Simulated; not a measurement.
## Run report: TaH2BrCl4O, geometry relaxation (part 1 of 2)

System: TaH2BrCl4O.
Method: RHF/def2-SVP.

The input holds or restrains some coordinates. It belongs to a series of runs on one base structure; here: pulled along the bonds that form and break, towards end B. Figures and captions count atoms from 1; the log counts them from 0 in places.

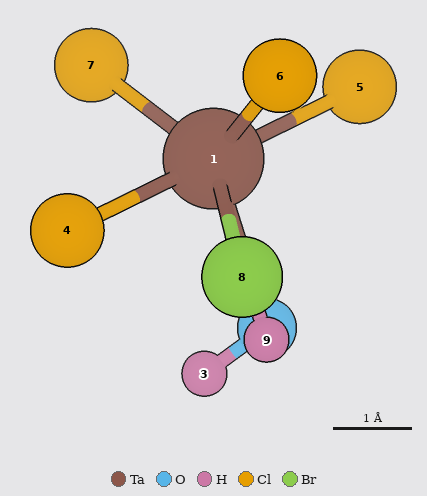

Fig. 1: The input geometry (ball-and-stick view, seen at an oblique angle; atoms are numbered from 1 in the order of the input). Sticks mark near contacts. Bond lengths as drawn: Br–Ta 2.95 Å, Cl–Ta 2.47 Å, H–O 1.01 Å, H–Ta 2.56 Å and O–Ta 2.37 Å.

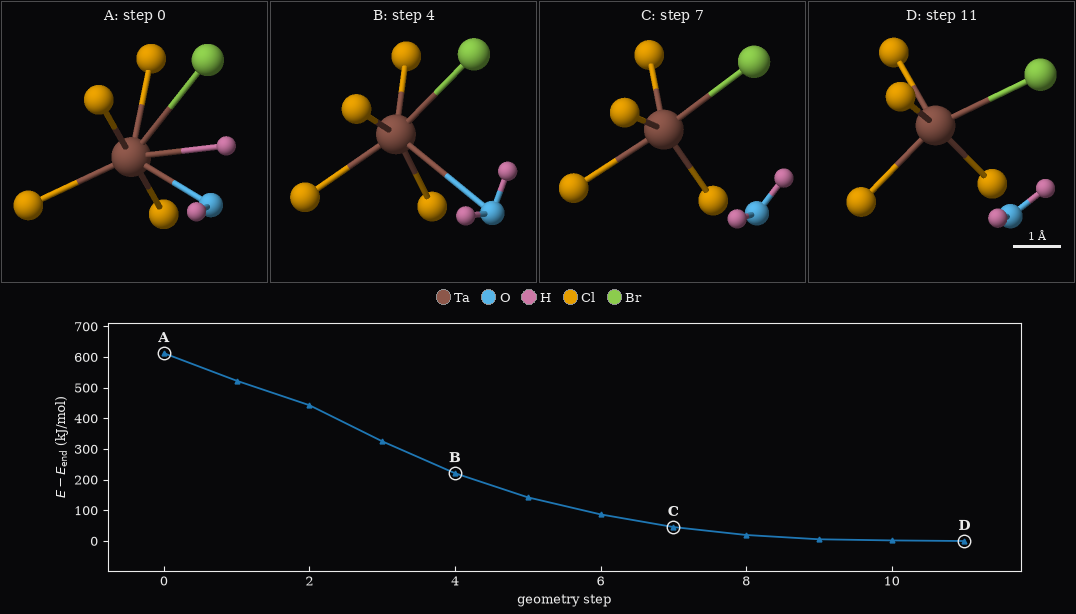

Fig. 2: Frames of the restrained relaxation (ball-and-stick view, seen at a tilt) above the curves, on which the letters mark them (the first geometry is step 0 here and step 1 in the log).

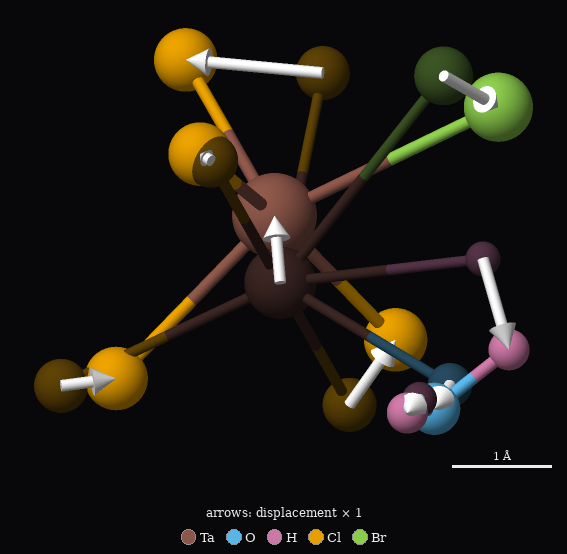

Fig. 3: Start (faint) and end (solid) with the displacements as white arrows, at true length (ball-and-stick view, seen at a tilt). The two geometries are laid on each other by the best rigid fit. The energy falls by 612.9 kJ/mol in 11 geometry steps. Largest force component: 5.1 eV/Å at the start, 1.3 eV/Å at the end. The largest move after the best rigid fit is that of Cl6, 1.45 Å. By element the largest moves are Cl 1.45 Å, H 0.98 Å, Br 0.98 Å, Ta 0.72 Å, O 0.57 Å. Among the contacts that change: Ta1–O2 2.370 → 3.203 Å, Ta1–H9 2.563 → 3.351 Å, O2–H9 1.352 → 0.970 Å, Ta1–Br8 2.950 → 2.624 Å. New bonds form: O2–H9 (1.35 → 0.97 Å). Bonds break: Ta1–O2 (2.37 → 3.20 Å). Among the angles that change: Cl6–Ta1–Br8 58.7° → 102.1°, Cl5–Ta1–Br8 122.6° → 86.5°, Cl4–Ta1–Br8 57.4° → 86.0°. (Atoms are counted from 1 in the order of the input.)

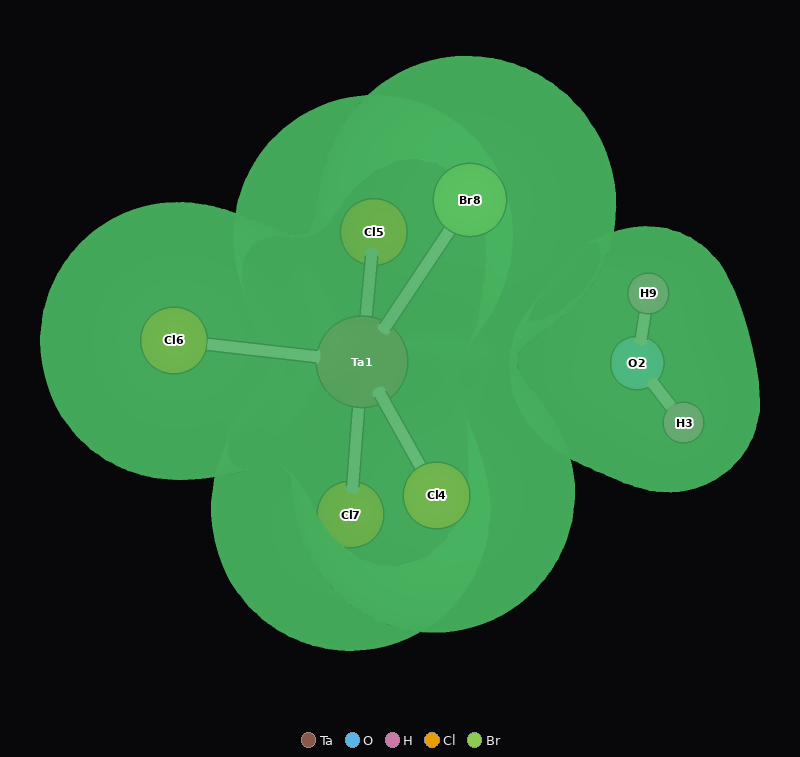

Fig. 4: Isosurface of the electron density at 0.06 e/Å³ (green), seen at a tilt. At this value the surface is in one piece. It is pinched off along the Ta···O (3.20 Å) contacts. On the grid the lowest density along these lines, outside the cores, is 0.05 e/Å³ (Ta···O, 3.20 Å), 0.74 e/Å³ (Ta–Cl, 2.26 Å), 0.45 e/Å³ (Ta–Br, 2.62 Å) and 2.5 e/Å³ (O–H, 0.95 Å).

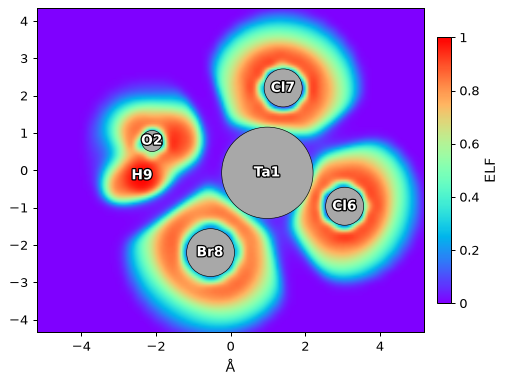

Fig. 5: ELF on the plane of atoms Cl7, Ta1 and Br8. Grey discs, where drawn, cover atomic cores. The section cuts through Ta, O, Cl, Br and H sites. Ta1···O2 (3.20 Å): the ELF is only about 0 between them. Ta–Cl (2.26 Å): the ELF peaks at about 0.85 in the valence shell of Cl, 0.8 Å from its nucleus, and is about 0.45 at the midpoint. Ta–Br (2.62 Å): the ELF peaks at about 0.85 in the valence shell of Br, 1.0 Å from its nucleus, and is about 0.60 at the midpoint. Ta–Cl (2.31 Å): the ELF peaks at about 0.85 in the valence shell of Cl, 0.8 Å from its nucleus, and is about 0.40 at the midpoint.

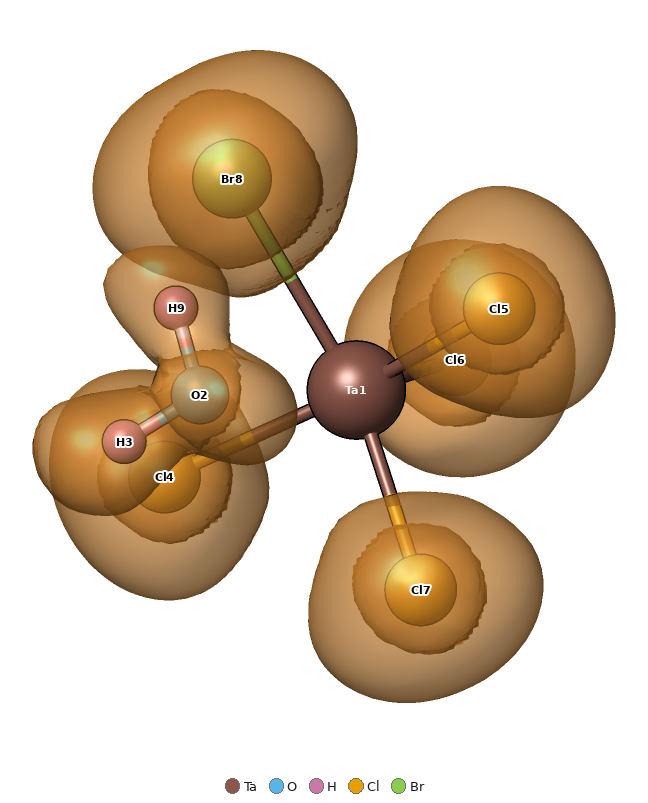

Fig. 6: Isosurface of the ELF at 0.75 (orange), seen at an oblique angle. Only the valence region is drawn (cores and ρ < 0.01 e/Å³ removed). Along the contacts the grid gives the following. Ta1···O2 (3.20 Å): the ELF is only about 0 between them. Ta–Cl (2.26 Å): the ELF peaks at about 0.85 in the valence shell of Cl, 0.8 Å from its nucleus, and is about 0.45 at the midpoint.

The input that produced these results follows, with the program's output.

## Input
```yaml
crystal:
  periodic: [false, false, false]
  atoms:
    - { symbol: Ta, position_ang: [0.0, 0.0, 0.0] }
    - { symbol: O, position_ang: [2.37, 0.0, 0.0] }
    - { symbol: H, position_ang: [2.7071, -0.5308, 0.7903] }
    - { symbol: Cl, position_ang: [0.0, 0.0, 2.47] }
    - { symbol: Cl, position_ang: [0.0, 0.0, -2.47] }
    - { symbol: Cl, position_ang: [-1.235, 2.139, 0.0] }
    - { symbol: Cl, position_ang: [-1.235, -2.139, 0.0] }
    - { symbol: Br, position_ang: [0.9302, 2.3057, 1.5878] }
    - { symbol: H, position_ang: [2.1856, 1.1033, 0.7598] }
basis:
  gaussian: { orbitals: def2-SVP }
hamiltonian:
  xc: hf
relax:
  f_tol: 0.15
  max_steps: 25
  restrain:
    - { distance: [0, 7], at: 2.65, k: 30.0 }
    - { distance: [8, 1], at: 1.01, k: 30.0 }
    - { distance: [0, 1], at: 3.22, k: 30.0 }
    - { distance: [8, 7], at: 2.75, k: 30.0 }
output:
  orbitals: {}
```

Command:
```bash
dft run input.yaml --threads 4 --pin off --max-ram 5120MiB --backend cpu --events-out ev --progress --plain --runs-dir out
```

## Output
```
The last accepted step is kept in [file] (removed where the run ends without a failure and the disk answers)
Engine: dft, x86_64-unknown-linux-gnu
Functional definition: HF
  exchange = exact_x
  correlation = 0
1613 factors; integrals over basis functions are off by at most 2.8e-4 eV
mean field evaluation 1: about -123580.9143 eV, gradient 5.9e1 eV
mean field evaluation 2: about -123581.1186 eV, gradient 6.0e1 eV
mean field evaluation 4: about -123591.4668 eV, gradient 1.4e1 eV
mean field evaluation 8: about -123592.0481 eV, gradient 1.5e0 eV
mean field evaluation 16: about -123592.0812 eV, gradient 4.0e-5 eV
mean field evaluation 32: about -123592.0768 eV, gradient 3.9e-1 eV
mean field -123592.08122829 eV, -4541.9252114181 hartree, gradient 4.0e-5 eV, S^2 0.000000; 0 other end points of the search recorded, 0 dependent functions left out
the calculation of the forces begins
reference -123592.08122829 eV, -4541.9252114181 hartree; 63, 63 occupied and 97, 97 virtual orbitals, 1613 factors
relax step   1: F+E_penalty+E_count = -123592.08122829 eV  Δ(F+E_penalty+E_count) = +0.000e0 eV  max|allowed force component| = 5.059e0 eV/Å  E_restraint = 24.14279654 eV  max|allowed force component, restraints' pulls added| = 2.514e1 eV/Å  Δτ_max = 0.0000 Å  (66 SCF iters, accepted)
  distance Ta 0 - Br 7 = 2.9500 Å
  distance H 8 - O 1 = 1.3522 Å
  distance Ta 0 - O 1 = 2.3700 Å
  distance H 8 - Br 7 = 1.9255 Å
these checks for a lower state are left out or cut short: starts, cluster_reference, orbital_swaps, neighbouring_geometries, increment
1613 factors; integrals over basis functions are off by at most 3.8e-4 eV
mean field -123593.01316391 eV, -4541.9594594204 hartree, gradient 1.8e-5 eV, S^2 0.000000; 0 other end points of the search recorded, 0 dependent functions left out
[... from here on the field's lines of each further geometry are left out, up to the last ...]
relax step   2: F+E_penalty+E_count = -123593.01316391 eV  Δ(F+E_penalty+E_count) = -9.319e-1 eV  max|allowed force component| = 4.515e0 eV/Å  E_restraint = 10.60995608 eV  max|allowed force component, restraints' pulls added| = 1.696e1 eV/Å  Δτ_max = 0.1949 Å  (53 SCF iters, accepted)
relax step   3: F+E_penalty+E_count = -123593.84096320 eV  Δ(F+E_penalty+E_count) = -8.278e-1 eV  max|allowed force component| = 3.785e0 eV/Å  E_restraint = 3.60301874 eV  max|allowed force component, restraints' pulls added| = 8.479e0 eV/Å  Δτ_max = 0.1901 Å  (50 SCF iters, accepted)
relax step   4: F+E_penalty+E_count = -123595.06142059 eV  Δ(F+E_penalty+E_count) = -1.220e0 eV  max|allowed force component| = 3.267e0 eV/Å  E_restraint = 0.78061007 eV  max|allowed force component, restraints' pulls added| = 3.338e0 eV/Å  Δτ_max = 0.1950 Å  (45 SCF iters, accepted)
relax step   5: F+E_penalty+E_count = -123596.14061838 eV  Δ(F+E_penalty+E_count) = -1.079e0 eV  max|allowed force component| = 2.237e0 eV/Å  E_restraint = 0.11875222 eV  max|allowed force component, restraints' pulls added| = 2.237e0 eV/Å  Δτ_max = 0.1949 Å  (48 SCF iters, accepted)
relax step   6: F+E_penalty+E_count = -123596.95569464 eV  Δ(F+E_penalty+E_count) = -8.151e-1 eV  max|allowed force component| = 1.548e0 eV/Å  E_restraint = 0.03255941 eV  max|allowed force component, restraints' pulls added| = 1.373e0 eV/Å  Δτ_max = 0.1948 Å  (40 SCF iters, accepted)
relax step   7: F+E_penalty+E_count = -123597.53265343 eV  Δ(F+E_penalty+E_count) = -5.770e-1 eV  max|allowed force component| = 1.364e0 eV/Å  E_restraint = 0.02502958 eV  max|allowed force component, restraints' pulls added| = 7.261e-1 eV/Å  Δτ_max = 0.1949 Å  (39 SCF iters, accepted)
relax step   8: F+E_penalty+E_count = -123597.96061489 eV  Δ(F+E_penalty+E_count) = -4.280e-1 eV  max|allowed force component| = 1.197e0 eV/Å  E_restraint = 0.02983004 eV  max|allowed force component, restraints' pulls added| = 6.757e-1 eV/Å  Δτ_max = 0.1949 Å  (39 SCF iters, accepted)
relax step   9: F+E_penalty+E_count = -123598.22951303 eV  Δ(F+E_penalty+E_count) = -2.689e-1 eV  max|allowed force component| = 1.284e0 eV/Å  E_restraint = 0.03163552 eV  max|allowed force component, restraints' pulls added| = 6.711e-1 eV/Å  Δτ_max = 0.2000 Å  (40 SCF iters, accepted)
relax step  10: F+E_penalty+E_count = -123598.37489008 eV  Δ(F+E_penalty+E_count) = -1.454e-1 eV  max|allowed force component| = 1.350e0 eV/Å  E_restraint = 0.03144500 eV  max|allowed force component, restraints' pulls added| = 4.026e-1 eV/Å  Δτ_max = 0.2000 Å  (40 SCF iters, accepted)
relax step  11: F+E_penalty+E_count = -123598.41346096 eV  Δ(F+E_penalty+E_count) = -3.857e-2 eV  max|allowed force component| = 1.423e0 eV/Å  E_restraint = 0.03168048 eV  max|allowed force component, restraints' pulls added| = 2.711e-1 eV/Å  Δτ_max = 0.1999 Å  (41 SCF iters, accepted)
the calculation of the forces begins
reference -123598.43373682 eV, -4542.1586618007 hartree; 63, 63 occupied and 97, 97 virtual orbitals, 1613 factors
```

Time and hardware: the run behind this (9 atoms in its input) took 88 s on 4 threads of Intel Xeon Platinum 8259CL (Skylake/Cascade Lake), with a peak memory of 0.62 GiB. The host was shared with other jobs. The program was a development build.
